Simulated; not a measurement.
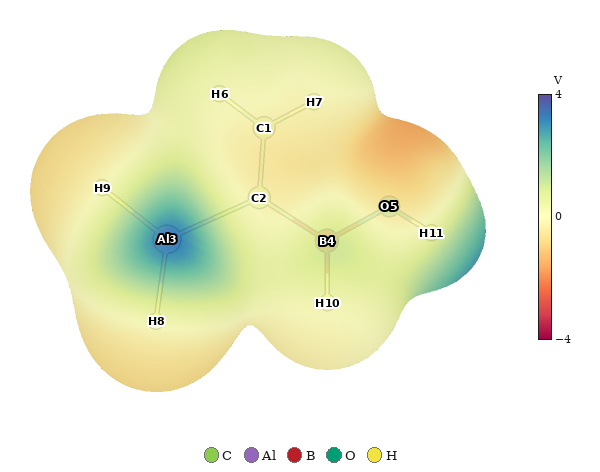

C2H6AlBO. The molecular electrostatic potential painted on the density surface at 0.002 e/bohr³, seen across its widest extent; red is negative and blue positive.

These are results of an electronic-structure code, UKS BHLYP-D4/6-31G, not measurements.

```xyz
11

C    -1.0674    0.6199    0.8158
C    -0.0303   -0.0124    0.2283
Al    1.1918   -1.0292    1.3613
B     0.1306    0.1059   -1.3077
O    -0.7942    0.8349   -2.0192
H    -1.2511    0.5893    1.8815
H    -1.7767    1.1983    0.2390
H     2.4474   -1.8138    0.7654
H     0.8930   -1.0542    2.9319
H     1.0250   -0.4096   -1.9054
H    -0.7026    0.9141   -2.9700
```

Q: Which sites attract a positive test charge, and which a negative one?

A: A positive charge is drawn to the negative regions and a negative charge to the positive ones. The most negative region (about −1.5 V) lies over O5, the most positive (about +3.1 V) over Al3. O5 is a likely acceptor of a hydrogen bond.

Cost: the BHLYP-D4/6-31G relaxation behind this (11 atoms in its input) took 94 s (wall time) on one thread of Arm Neoverse V2, with a peak memory of 0.19 GiB. The host was shared with other jobs. The program was a development build.
